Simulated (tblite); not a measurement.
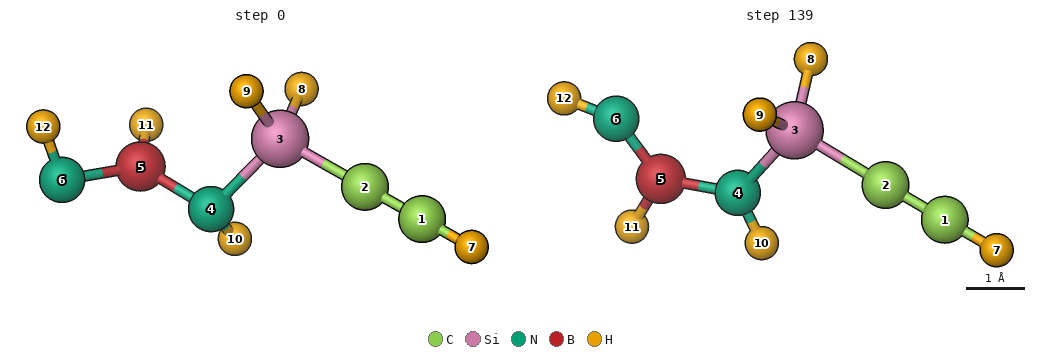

The structure of C₂H₆BN₂Si (multiplicity 2) before (left) and after (right) a relaxation, at one scale.

The picture is a ball-and-stick view, seen at a tilt.

Level of theory: tblite 0.8.0, GFN2-xTB geometry optimisation, gas phase. 

What changed between the two?

The largest move after the best rigid fit is that of H11, 1.88 Å. Largest moves by element: H 1.88 Å, N 1.25 Å, C 0.36 Å, Si 0.36 Å, B 0.22 Å. Near-neighbour distances that change, for instance: B5–N6 1.517 → 1.334 Å, N4–B5 1.521 → 1.425 Å, Si3–N4 1.796 → 1.734 Å, C2–Si3 1.801 → 1.856 Å. Bond angles that change, for instance: B5–N6–H12 106.7° → 138.5°, Si3–N4–B5 108.1° → 126.1°, Si3–N4–H10 107.9° → 117.0°. Among other motions, groups turn about B5–N6 by about 55°. The energy falls by 1.443 eV in 139 geometry steps.

Timing: the GFN2-xTB geometry optimisation behind this (12 atoms in its input) needed 1.2 s on one thread of Arm Neoverse N1, with a peak memory of 0.18 GiB. The host was shared with other jobs.
